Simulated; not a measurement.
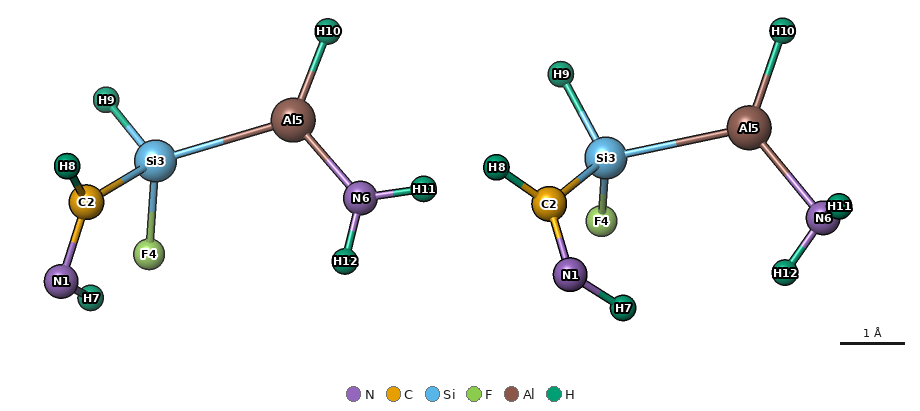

Two geometries of CH6AlFN2Si, drawn at one scale. One is the start of a relaxation, the other its converged end. A ball-and-stick model, seen at a tilt.

Theory: RKS PBE0-D4/STO-3G. Set-up: no spin polarisation; force threshold 0.02 eV/Å; at most 40 steps.

Q: Which of the two is the end point?

A: The left one is the relaxed one. The run prepares the start of a later molecular dynamics calculation, from a guessed geometry. The largest move after the best rigid fit is that of H7, 1.56 Å. By element the largest moves are H 1.56 Å, N 0.94 Å, F 0.81 Å, Si 0.26 Å, Al 0.18 Å, C 0.16 Å. Among the contacts that change: Al5–N6 1.892 → 1.721 Å, Al5–H10 1.605 → 1.496 Å, Si3–F4 1.585 → 1.683 Å, Si3–H9 1.538 → 1.455 Å. Among the angles between lasting bonds that change: Al5–N6–H12 105.3° → 126.2°, Al5–N6–H11 106.0° → 125.3°, C2–Si3–F4 110.9° → 92.2°. Among other motions, groups turn about C2–Si3 by about 60°. After 24 accepted moves (26 points after the start) the energy has fallen by 1.290 eV. The largest force component goes from 3.8 to 0.018 eV/Å. The line search rejected the trial steps at points 2, 20 of the run, counted from 0. Cost: 84 s on 1 thread of Arm Neoverse V2, on a shared host, peak memory 0.17 GiB.

Limits of the set-up: STO-3G is a minimal basis, so the numbers are rough.
